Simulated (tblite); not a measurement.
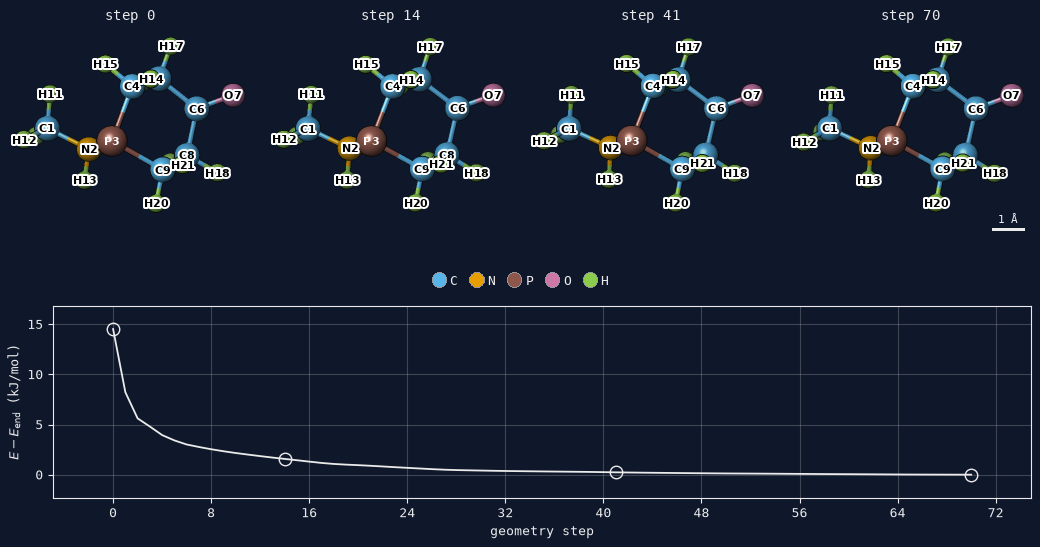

Frames of a relaxation of C₆H₁₂NOP, marked on the history of the run. Style: ball-and-stick. Shown face on.

These are results of tblite, GFN2-xTB geometry optimisation, gas phase, not measurements. 

**What happens along the run?**

Over 70 geometry steps the energy falls by 14.5 kJ/mol. The atom that moves furthest after the best rigid fit is an H atom (0.24 Å). Largest moves by element: H 0.24 Å, P 0.08 Å, C 0.08 Å, N 0.07 Å, O 0.04 Å. Near-neighbour distances that change, for instance: N–P 1.692 → 1.734 Å, C–N 1.479 → 1.457 Å, C–O 1.226 → 1.206 Å, C–C 1.513 → 1.531 Å. Among the angles between lasting bonds that change: C–C–H 112.7° → 109.0°, N–P–C 101.7° → 98.2°, P–N–H 111.3° → 108.0°. The run took 0.44 s on 1 thread of Arm Neoverse V2, on a shared host. From step 0 to 14: an H atom moves most (0.10 Å), energy −12.9 kJ/mol. From step 14 to 41: an H atom moves most (0.11 Å), energy −1.34 kJ/mol. From step 41 to 70: an H atom moves most (0.12 Å), energy −0.23 kJ/mol.

```tsv
step	E − E(0), kJ/mol
0	0.00
1	-6.30
2	-8.90
3	-9.72
4	-10.57
5	-11.10
6	-11.51
7	-11.75
8	-11.98
9	-12.18
10	-12.36
13	-12.81
16	-13.21
19	-13.51
23	-13.77
26	-13.96
29	-14.08
32	-14.15
35	-14.19
38	-14.23
42	-14.30
45	-14.34
48	-14.37
51	-14.40
54	-14.42
57	-14.44
61	-14.47
64	-14.49
67	-14.51
70	-14.51
```
